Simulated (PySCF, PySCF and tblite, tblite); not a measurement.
# C4H6O: conformers and averaged spectra

Which conformers does C4H6O (`C=C(C)C=O`) populate, and what do their averaged NMR parameters look like?

Programs: PySCF 2.14.0 with density-fitted response routines of our own, and tblite 0.8.0. All values are computed, except where a source is named. Atoms count from 0 throughout.

### Step 1. The starting structure

11 atoms, charge 0, multiplicity 1; geometry from: MMFF94s geometry.

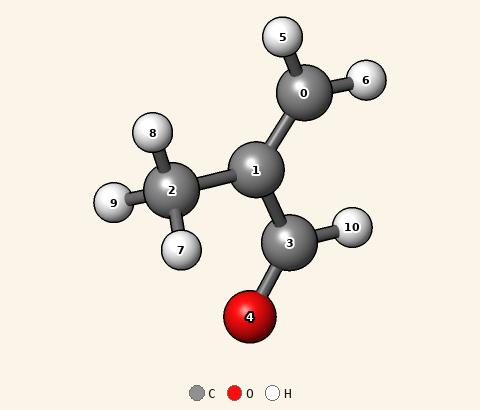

The starting geometry (carbon grey, oxygen red, hydrogen white), atoms numbered.

### Step 2. GFN2-xTB relaxation, conformer 1

The job: settings as JSON, then the geometry in Å.

```
{"job": {"xc": "GFN2-xTB", "basis": "xTB", "kind": "relax"}, "charge": 0, "multiplicity": 1}
C     -0.572100     1.366500     0.034100
C      0.012700     0.174000    -0.004900
C     -0.699800    -1.138500    -0.056400
C      1.501800     0.125300     0.028900
O      2.124800    -0.938100     0.020600
H     -1.668700     1.452000     0.010300
H     -0.021900     2.302800     0.078300
H     -0.463900    -1.746600     0.817300
H     -1.789900    -0.997100    -0.078600
H     -0.433100    -1.687400    -0.958900
H      2.015500     1.089800     0.083400
```

Started as:

```
$ OMP_NUM_THREADS=1 python ens_run.py task.json out
```

One launch serves the whole session.

The program printed:

```text
step      E/eV     max force
  0    -425.35175    2.307
  1    -425.37155    2.506
  2    -425.41095    0.243
  3    -425.41456    0.171
  4    -425.41915    0.150
  5    -425.42064    0.134
  6    -425.42158    0.070
  7    -425.42206    0.049
  8    -425.42227    0.030
  9    -425.42227    0.030
 10    -425.42233    0.034
 11    -425.42241    0.027
 12    -425.42247    0.024
 13    -425.42251    0.021
 14    -425.42253    0.017
 15    -425.42255    0.017
 16    -425.42258    0.016
 17    -425.42261    0.014
 18    -425.42263    0.010
 19    -425.42264    0.009
 20    -425.42265    0.010
 21    -425.42266    0.009
 22    -425.42266    0.007
 23    -425.42267    0.004
 24    -425.42267    0.003
```

The energy fell by 0.071 eV, and the atoms moved 0.02 Å (root mean square).

**GFN2-xTB relaxation, conformer 2**

The job: settings as JSON, then the geometry in Å.

```
{"job": {"xc": "GFN2-xTB", "basis": "xTB", "kind": "relax"}, "charge": 0, "multiplicity": 1}
C     -0.434400    -1.406600    -0.221300
C     -0.125400    -0.114800    -0.018300
C      1.276300     0.421300    -0.093900
C     -1.198900     0.856700     0.331100
O     -2.380700     0.543200     0.454600
H      0.302800    -2.144600    -0.478800
H     -1.470200    -1.747600    -0.147200
H      1.330100     1.209400    -0.859500
H      1.575000     0.855000     0.862700
H      1.989600    -0.353300    -0.352500
H     -0.858700     1.883900     0.497200
```

The program printed:

```text
step      E/eV     max force
  0    -425.35651    1.882
  1    -425.36886    2.176
  2    -425.39539    0.211
  3    -425.39764    0.141
  4    -425.40011    0.112
  5    -425.40073    0.089
  6    -425.40164    0.074
  7    -425.40210    0.051
  8    -425.40227    0.027
  9    -425.40227    0.027
 10    -425.40232    0.022
 11    -425.40240    0.031
 12    -425.40244    0.025
 13    -425.40248    0.023
 14    -425.40253    0.021
 15    -425.40258    0.025
 16    -425.40267    0.033
 17    -425.40273    0.024
 18    -425.40276    0.010
 19    -425.40277    0.008
 20    -425.40277    0.007
 21    -425.40278    0.004
 22    -425.40278    0.003
```

Relaxing gained 0.046 eV and moved the atoms by 0.02 Å on average (rms).

### Step 3. DFT optimisation, start 1: PBE0-D3(BJ)/def2-SVP

The job: settings as JSON, then the geometry in Å.

```
{"job": {"kind": "geom", "xc": "PBE0", "basis": "def2-SVP", "d3": "d3bj", "grid": 1, "maxiter": 40}, "charge": 0, "multiplicity": 1}
C     -0.582325     1.363465     0.031365
C      0.014958     0.173203     0.004275
C     -0.713195    -1.130357    -0.057355
C      1.485549     0.094874     0.034891
O      2.143296    -0.793958    -0.441025
H     -1.654593     1.463231     0.010132
H     -0.015852     2.279130     0.075411
H     -0.444614    -1.740464     0.803612
H     -1.789047    -0.982772    -0.075680
H     -0.406467    -1.677974    -0.947100
H      1.967192     0.950185     0.550064
```

The program printed:

```text
step      E/eV     max force
  0     -6280.17926   0.7526
  1     -6280.26265   0.7167
  2     -6280.27942   1.3644
  3     -6280.26646   1.0531
  4     -6280.30017   0.4330
  5     -6280.31200   0.1522
  6     -6280.31534   0.4498
  7     -6280.31728   0.1562
  8     -6280.31796   0.0924
  9     -6280.31838   0.0730
 10     -6280.31847   0.0191
```

It took 29 s on 1 thread of Arm Neoverse V2, shared host; peak memory 0.39 GiB.

The energy fell by 0.139 eV, and the atoms moved 0.19 Å (root mean square).

### Step 4. DFT optimisation, start 2: PBE0-D3(BJ)/def2-SVP

The job: settings as JSON, then the geometry in Å.

```
{"job": {"kind": "geom", "xc": "PBE0", "basis": "def2-SVP", "d3": "d3bj", "grid": 1, "maxiter": 40}, "charge": 0, "multiplicity": 1}
C     -0.434783    -1.403539    -0.224546
C     -0.123713    -0.125960    -0.009462
C      1.264243     0.426056    -0.094319
C     -1.193614     0.830116     0.333958
O     -2.219953     0.557686     0.901329
H      0.303732    -2.144598    -0.479165
H     -1.458342    -1.730477    -0.146206
H      1.311503     1.210981    -0.848252
H      1.554702     0.863950     0.859972
H      1.975888    -0.352641    -0.353690
H     -0.979526     1.871030     0.018130
```

The program printed:

```text
step      E/eV     max force
  0     -6280.09809   0.6261
  1     -6280.15293   0.7463
  2     -6280.15903   1.4507
  3     -6280.10469   1.7322
  4     -6280.17173   0.2171
  5     -6280.17699   0.1851
  6     -6280.18013   0.4671
  7     -6280.18374   0.2436
  8     -6280.18640   0.0444
  9     -6280.18787   0.3618
 10     -6280.18886   0.0964
 11     -6280.18906   0.0176
```

It took 32 s on 1 thread of Arm Neoverse V2, shared host; peak memory 0.39 GiB.

The energy fell by 0.091 eV, and the atoms moved 0.19 Å (root mean square).

### Step 5. Shieldings, conformer 1: PBE0/pcSseg-1

The job: settings as JSON, then the geometry in Å.

```
{"job": {"xc": "PBE0", "basis": "pcSseg-1", "kind": "nmr", "pop": true}, "charge": 0, "multiplicity": 1}
C     -0.580382     1.368080     0.107946
C      0.001851     0.163436     0.016114
C     -0.714498    -1.140927    -0.104168
C      1.482694     0.113027     0.025277
O      2.122356    -0.903007    -0.082822
H     -1.666586     1.491390     0.097804
H      0.026781     2.274968     0.194413
H     -0.474795    -1.789664     0.752817
H     -1.802778    -1.005516    -0.155402
H     -0.374222    -1.682827    -0.999754
H      1.984481     1.109603     0.136366
```

The program printed:

```text
coarse grid: 9152 points
cycle   1  E = -230.7784667924  dE =  5.867e-01  |g| = 7.510e-01  |ddm| = 2.914e+00
cycle   2  E = -230.3809282278  dE =  3.975e-01  |g| = 1.595e+00  |ddm| = 2.625e+00
cycle   3  E = -230.8897829415  dE = -5.089e-01  |g| = 1.385e-01  |ddm| = 2.106e+00
cycle   4  E = -230.8939199316  dE = -4.137e-03  |g| = 6.372e-02  |ddm| = 1.821e-01
cycle   5  E = -230.8948793922  dE = -9.595e-04  |g| = 1.840e-02  |ddm| = 7.289e-02
cycle   6  E = -230.8949551928  dE = -7.580e-05  |g| = 6.980e-03  |ddm| = 1.905e-02
cycle   7  E = -230.8949668737  dE = -1.168e-05  |g| = 1.780e-03  |ddm| = 6.740e-03
cycle   8  E = -230.8949675335  dE = -6.597e-07  |g| = 4.736e-04  |ddm| = 2.582e-03
final grid: 88272 points
cycle   9  E = -230.9349988653  dE = -8.392e-06  |g| = 1.136e-02  |ddm| = 2.377e-02
cycle  10  E = -230.9349276466  dE =  7.122e-05  |g| = 2.230e-02  |ddm| = 2.775e-02
cycle  11  E = -230.9350245316  dE = -9.689e-05  |g| = 2.089e-03  |ddm| = 2.030e-02
cycle  12  E = -230.9350254989  dE = -9.673e-07  |g| = 1.958e-04  |ddm| = 1.784e-03
cycle  13  E = -230.9350255051  dE = -6.139e-09  |g| = 1.117e-04  |ddm| = 2.796e-04
cycle  14  E = -230.9350255078  dE = -2.751e-09  |g| = 3.575e-05  |ddm| = 1.033e-04
cycle  15  E = -230.9350255082  dE = -3.414e-10  |g| = 7.553e-06  |ddm| = 4.180e-05
converged SCF energy = -230.9350255082

GIAO shielding tensors (ppm)
atom      isotropic    diamagn.    paramagn.     s11        s22        s33       span
  0 C       42.743     254.510    -211.767    -75.905     49.647    154.487    230.392
  1 C       29.434     263.933    -234.499    -82.189     19.776    150.716    232.905
  2 C      167.078     245.852     -78.774    156.477    162.936    181.821     25.345
  3 C      -12.345     246.321    -258.667    -99.398    -15.262     77.624    177.022
  4 O     -353.377     399.439    -752.816   -995.238   -420.308    355.415   1350.653
  5 H       24.779      30.657      -5.879     21.116     24.654     28.565      7.449
  6 H       25.247      30.646      -5.399     21.762     25.413     28.565      6.803
  7 H       29.321      28.963       0.358     25.845     27.057     35.062      9.218
  8 H       29.653      29.846      -0.193     25.682     28.926     34.349      8.667
  9 H       29.192      29.067       0.125     25.473     27.293     34.811      9.338
 10 H       21.808      28.728      -6.920     20.540     21.254     23.630      3.090
```

Run time: 8.8 s. Hardware: 1 thread of Arm Neoverse V2, shared host; peak memory 0.55 GiB.

Key values: HOMO -7.53 eV, LUMO -1.70 eV; dipole 2.89 D.

Orbitals, density, ELF and potential are computed afterwards from the orbital file.

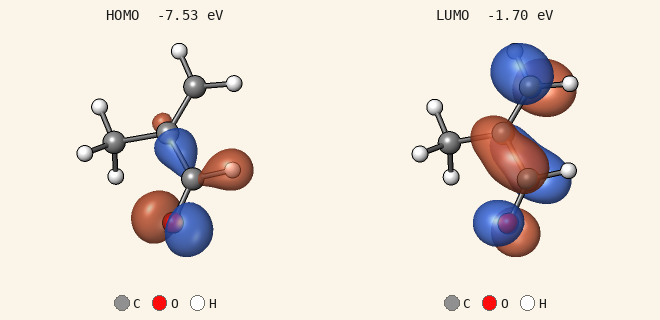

PBE0/pcSseg-1 orbitals near the gap, drawn at the value that encloses 70 % of each; the two colours are the two signs.

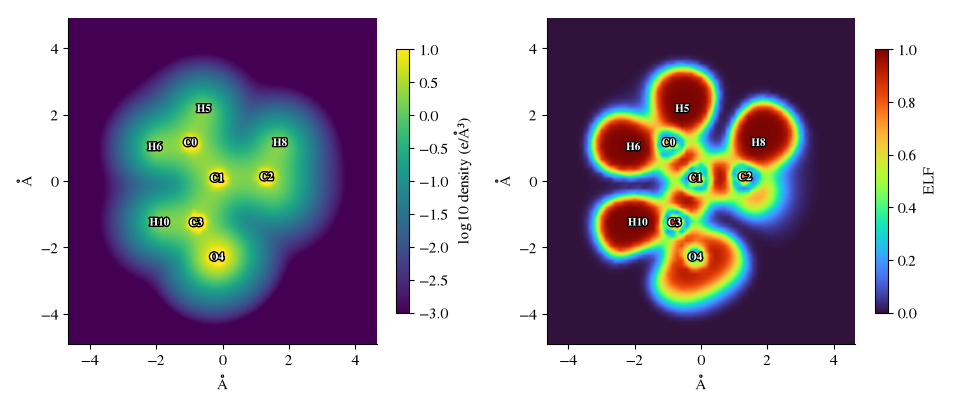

Density (left) and ELF (right) in a plane through or near 9 of the atoms.

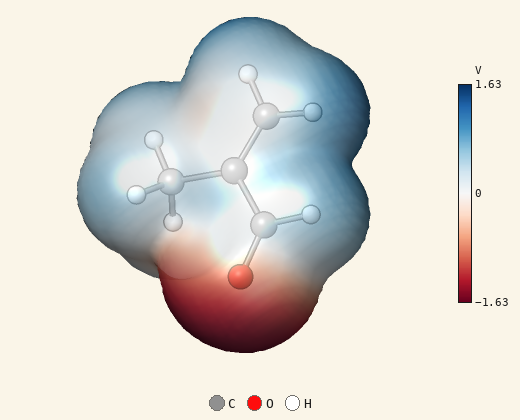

Electrostatic potential on the surface of density 0.002 e/bohr³; red is low, blue high. It runs from -1.63 V near O4 to 1.17 V near H5.

### Step 6. Single-point energy, conformer 1: PBE0/def2-TZVP

The job, as its differences from that of step 5:

```diff
@@ -1,2 +1,2 @@
-{"job": {"xc": "PBE0", "basis": "pcSseg-1", "kind": "nmr", "pop": true}, "charge": 0, "multiplicity": 1}
+{"job": {"xc": "PBE0", "basis": "def2-TZVP", "kind": "sp"}, "charge": 0, "multiplicity": 1}
 C     -0.580382     1.368080     0.107946
```

The program printed:

```text
coarse grid: 9152 points
cycle   1  E = -230.9355116295  dE =  5.811e-01  |g| = 7.690e-01  |ddm| = 2.474e+00
cycle   2  E = -230.5076298555  dE =  4.279e-01  |g| = 1.653e+00  |ddm| = 3.842e+00
cycle   3  E = -231.0503404907  dE = -5.427e-01  |g| = 1.508e-01  |ddm| = 3.238e+00
cycle   4  E = -231.0551094416  dE = -4.769e-03  |g| = 7.063e-02  |ddm| = 1.591e-01
cycle   5  E = -231.0562805764  dE = -1.171e-03  |g| = 1.958e-02  |ddm| = 7.316e-02
cycle   6  E = -231.0563652944  dE = -8.472e-05  |g| = 7.428e-03  |ddm| = 1.678e-02
cycle   7  E = -231.0563785501  dE = -1.326e-05  |g| = 1.949e-03  |ddm| = 7.757e-03
cycle   8  E = -231.0563793539  dE = -8.038e-07  |g| = 5.144e-04  |ddm| = 3.234e-03
final grid: 88272 points
cycle   9  E = -231.0467982809  dE = -3.636e-05  |g| = 1.079e-02  |ddm| = 7.210e-02
cycle  10  E = -231.0467362135  dE =  6.207e-05  |g| = 2.093e-02  |ddm| = 2.457e-02
cycle  11  E = -231.0468207868  dE = -8.457e-05  |g| = 2.255e-03  |ddm| = 1.960e-02
cycle  12  E = -231.0468218539  dE = -1.067e-06  |g| = 2.355e-04  |ddm| = 2.375e-03
cycle  13  E = -231.0468218643  dE = -1.037e-08  |g| = 1.279e-04  |ddm| = 2.960e-04
cycle  14  E = -231.0468218678  dE = -3.532e-09  |g| = 3.534e-05  |ddm| = 9.186e-05
cycle  15  E = -231.0468218681  dE = -2.951e-10  |g| = 1.278e-05  |ddm| = 4.409e-05
converged SCF energy = -231.0468218681
```

Run time: 6.2 s. Hardware: 1 thread of Arm Neoverse V2, shared host; peak memory 0.79 GiB.

Key values: HOMO -7.53 eV, LUMO -1.73 eV; dipole 2.90 D.

### Step 7. Shieldings, conformer 2: PBE0/pcSseg-1

The job: settings as JSON, then the geometry in Å.

```
{"job": {"xc": "PBE0", "basis": "pcSseg-1", "kind": "nmr", "pop": false}, "charge": 0, "multiplicity": 1}
C     -0.436302    -1.421920    -0.164895
C     -0.114071    -0.131040    -0.005822
C      1.264432     0.434113    -0.148135
C     -1.204041     0.827129     0.339489
O     -2.359958     0.531245     0.504913
H      0.310421    -2.178515    -0.418694
H     -1.476527    -1.733948    -0.038419
H      1.296136     1.209525    -0.931200
H      1.593865     0.915540     0.787295
H      1.995900    -0.342807    -0.407549
H     -0.869718     1.893280     0.440766
```

The program printed:

```text
coarse grid: 9152 points
cycle   1  E = -230.7717885442  dE =  5.791e-01  |g| = 7.565e-01  |ddm| = 2.909e+00
cycle   2  E = -230.3821186816  dE =  3.897e-01  |g| = 1.596e+00  |ddm| = 2.521e+00
cycle   3  E = -230.8845342050  dE = -5.024e-01  |g| = 1.365e-01  |ddm| = 1.993e+00
cycle   4  E = -230.8886336711  dE = -4.099e-03  |g| = 5.782e-02  |ddm| = 1.734e-01
cycle   5  E = -230.8894338573  dE = -8.002e-04  |g| = 1.160e-02  |ddm| = 6.273e-02
cycle   6  E = -230.8894584758  dE = -2.462e-05  |g| = 4.822e-03  |ddm| = 9.158e-03
cycle   7  E = -230.8894632691  dE = -4.793e-06  |g| = 1.884e-03  |ddm| = 4.949e-03
final grid: 88272 points
cycle   8  E = -230.9300368925  dE = -3.771e-06  |g| = 1.231e-02  |ddm| = 2.226e-02
cycle   9  E = -230.9299527266  dE =  8.417e-05  |g| = 2.424e-02  |ddm| = 3.034e-02
cycle  10  E = -230.9300672186  dE = -1.145e-04  |g| = 2.076e-03  |ddm| = 2.143e-02
cycle  11  E = -230.9300681532  dE = -9.346e-07  |g| = 2.861e-04  |ddm| = 1.574e-03
cycle  12  E = -230.9300681693  dE = -1.605e-08  |g| = 1.590e-04  |ddm| = 3.785e-04
cycle  13  E = -230.9300681756  dE = -6.285e-09  |g| = 3.076e-05  |ddm| = 1.513e-04
cycle  14  E = -230.9300681758  dE = -2.211e-10  |g| = 6.664e-06  |ddm| = 3.524e-05
converged SCF energy = -230.9300681758

GIAO shielding tensors (ppm)
atom      isotropic    diamagn.    paramagn.     s11        s22        s33       span
  0 C       52.249     253.417    -201.168    -58.706     51.124    164.329    223.035
  1 C       38.363     263.597    -225.234    -79.388     44.909    149.568    228.956
  2 C      163.849     246.639     -82.790    153.398    154.573    183.578     30.180
  3 C       -9.483     246.500    -255.983    -97.528    -16.185     85.264    182.792
  4 O     -341.512     398.697    -740.209   -974.322   -423.072    372.858   1347.180
  5 H       25.604      30.668      -5.064     22.948     25.030     28.832      5.884
  6 H       24.629      30.506      -5.877     22.589     23.339     27.958      5.369
  7 H       29.180      28.927       0.253     26.029     26.595     34.917      8.888
  8 H       29.190      28.925       0.265     26.033     26.605     34.933      8.901
  9 H       29.232      29.637      -0.404     25.690     28.605     33.402      7.711
 10 H       21.765      28.482      -6.717     20.059     21.673     23.565      3.506
```

Run time: 5.5 s. Hardware: 1 thread of Arm Neoverse V2, shared host; peak memory 0.56 GiB.

Key values: HOMO -7.52 eV, LUMO -1.79 eV; dipole 2.96 D.

### Step 8. Single-point energy, conformer 2: PBE0/def2-TZVP

The job, as its differences from that of step 7:

```diff
@@ -1,2 +1,2 @@
-{"job": {"xc": "PBE0", "basis": "pcSseg-1", "kind": "nmr", "pop": false}, "charge": 0, "multiplicity": 1}
+{"job": {"xc": "PBE0", "basis": "def2-TZVP", "kind": "sp"}, "charge": 0, "multiplicity": 1}
 C     -0.436302    -1.421920    -0.164895
```

The program printed:

```text
coarse grid: 9152 points
cycle   1  E = -230.9276471593  dE =  5.747e-01  |g| = 7.755e-01  |ddm| = 2.482e+00
cycle   2  E = -230.5069922533  dE =  4.207e-01  |g| = 1.656e+00  |ddm| = 3.891e+00
cycle   3  E = -231.0443680458  dE = -5.374e-01  |g| = 1.485e-01  |ddm| = 3.261e+00
cycle   4  E = -231.0490544690  dE = -4.686e-03  |g| = 6.489e-02  |ddm| = 1.474e-01
cycle   5  E = -231.0500560998  dE = -1.002e-03  |g| = 1.236e-02  |ddm| = 5.643e-02
cycle   6  E = -231.0500839700  dE = -2.787e-05  |g| = 4.929e-03  |ddm| = 8.775e-03
cycle   7  E = -231.0500887451  dE = -4.775e-06  |g| = 2.005e-03  |ddm| = 4.919e-03
final grid: 88272 points
cycle   8  E = -231.0412105800  dE = -2.994e-05  |g| = 1.192e-02  |ddm| = 6.839e-02
cycle   9  E = -231.0411336017  dE =  7.698e-05  |g| = 2.321e-02  |ddm| = 2.847e-02
cycle  10  E = -231.0412385090  dE = -1.049e-04  |g| = 2.239e-03  |ddm| = 2.211e-02
cycle  11  E = -231.0412395179  dE = -1.009e-06  |g| = 3.777e-04  |ddm| = 1.895e-03
cycle  12  E = -231.0412395423  dE = -2.442e-08  |g| = 2.363e-04  |ddm| = 4.458e-04
cycle  13  E = -231.0412395565  dE = -1.422e-08  |g| = 3.546e-05  |ddm| = 1.679e-04
cycle  14  E = -231.0412395568  dE = -2.842e-10  |g| = 1.014e-05  |ddm| = 4.372e-05
converged SCF energy = -231.0412395568
```

It took 5.7 s on 1 thread of Arm Neoverse V2, shared host; peak memory 0.8 GiB.

Key values: HOMO -7.51 eV, LUMO -1.84 eV; dipole 2.97 D.

### Step 9. Boltzmann average: properties at PBE0/pcSseg-1

The job: settings as JSON, then the geometry in Å.

```
{"job": {"study": "conf", "smiles": "C=C(C)C=O", "search": {"seed": 4875, "n_embed": 90, "ff_keep": 14, "window": 4.0, "nmax": 5, "temps": [180, 230, 298.15, 330, 400], "t_ref": 298.15, "order": 0.0005, "geom": true}, "level": {"nmr": {"xc": "PBE0", "basis": "pcSseg-1"}, "sp": {"xc": "PBE0", "basis": "def2-TZVP"}}, "kind": "conf"}, "charge": 0, "multiplicity": 1}
C     -0.580382     1.368080     0.107946
C      0.001851     0.163436     0.016114
C     -0.714498    -1.140927    -0.104168
C      1.482694     0.113027     0.025277
O      2.122356    -0.903007    -0.082822
H     -1.666586     1.491390     0.097804
H      0.026781     2.274968     0.194413
H     -0.474795    -1.789664     0.752817
H     -1.802778    -1.005516    -0.155402
H     -0.374222    -1.682827    -0.999754
H      1.984481     1.109603     0.136366
```

The program printed:

```text
conformer  sym    E(xTB)   E(DFT)   G(298.15 K)  weight  dipole/D
    1     Cs      0.000    0.000    0.000   0.9976    2.903
    2     Cs      0.426    3.524    3.570   0.0024    2.970

mean shielding (ppm) by class
class atoms           180 K      230 K   298.15 K      330 K      400 K
  0 C  0             42.743     42.747     42.766     42.784     42.851
  1 C  1             29.435     29.438     29.456     29.473     29.536
  2 C  2            167.078    167.077     167.07    167.064    167.041
  3 C  3            -12.345    -12.344    -12.339    -12.333    -12.313
  4 O  4           -353.376   -353.372   -353.348   -353.325   -353.241
  5 H  5             24.779     24.779     24.781     24.782     24.788
  6 H  6             25.247     25.246     25.245     25.244      25.24
  7 H  7,8,9         29.389     29.389     29.388     29.388     29.386
  8 H  10            21.808     21.808     21.808     21.808     21.808
```

Wall time 27 s (1 thread of Arm Neoverse V2, shared host). This counts the runs that the step sums up.

The search (ETKDG and KDG, MMFF94s, GFN2-xTB) embedded 90 structures, kept 2 distinct ones after the force field and 2 after xTB; 2 were carried on (window 4.0 kcal/mol at the search's own energies). Energies: PBE0/def2-TZVP with D3(BJ).

Conformer by conformer (298 K):

```csv
no.,group,mirror pair,ΔE xTB,ΔE DFT,ΔG,weight (%),μ (D),C2–C1–C3–O4 (°),"A, B, C (GHz)"
1,Cs,no,0.00,0.00,0.00,99.8,2.90,1,"8.65, 4.42, 2.98"
2,Cs,no,0.43,3.52,3.57,0.2,2.97,-179,"9.54, 4.06, 2.90"
```

Energies in kcal/mol. ΔG holds xTB vibrations and rotation, symmetry numbers and mirror pairs.

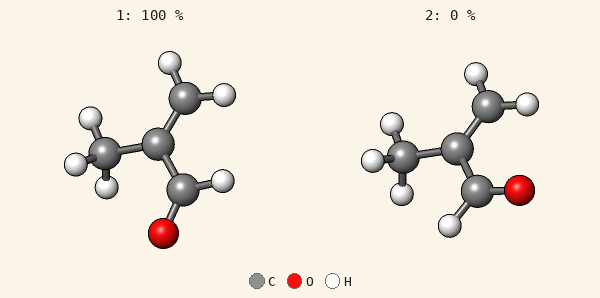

The conformers with their weights.

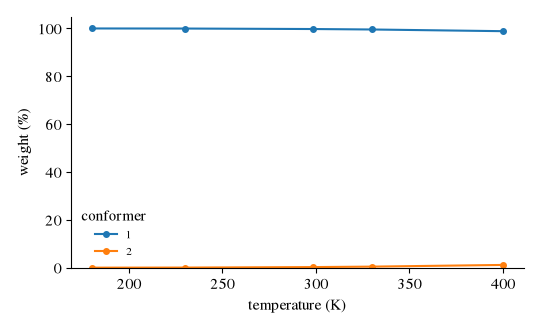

Weights against temperature.

Other ways of weighting, at the same temperature:

```csv
scheme,1,2,mean μ (D)
DFT free energy,100,0,2.90
"DFT energy, symmetry counted",100,0,2.90
DFT energy alone,100,0,2.90
"xTB energy, symmetry counted",67,33,2.92
xTB free energy,69,31,2.92
lowest conformer only,100,0,2.90
equal weights,50,50,2.94
```

Shifts against references run at the same level ($^{13}$C TMS 184.4, $^{1}$H TMS 31.27, $^{17}$O H2O 334.6 ppm of shielding), by class of atoms, at 298 K:

```csv
atoms,environment,no. 1,no. 2,average
C3,aldehyde carbonyl carbon,196.8,193.9,196.7
C1,α carbon of a C=C–C=O unit,155.0,146.0,155.0
C0,β carbon of a C=C–C=O unit,141.7,132.2,141.6
C2,allylic methyl carbon,17.3,20.6,17.3
H10,hydrogen on an aldehyde carbonyl carbon,9.46,9.50,9.46
H5,hydrogen on a β carbon of a C=C–C=O unit,6.49,5.66,6.49
H6,hydrogen on a β carbon of a C=C–C=O unit,6.02,6.64,6.02
"H7, H8, H9",hydrogen on an allylic methyl carbon,1.88,2.07,1.88
O4,aldehyde oxygen,687.9,676.1,687.9
```

Effective distances for nuclear Overhauser effects, ⟨r⁻⁶⟩^(−1/6) over all pairs of two classes (Å): H5···H6 1.87; H6···H10 2.28; H5···H7 2.91; H5···H10 3.67; H7···H10 3.95; H6···H7 3.99.

(Continued in part 2 of 3.)
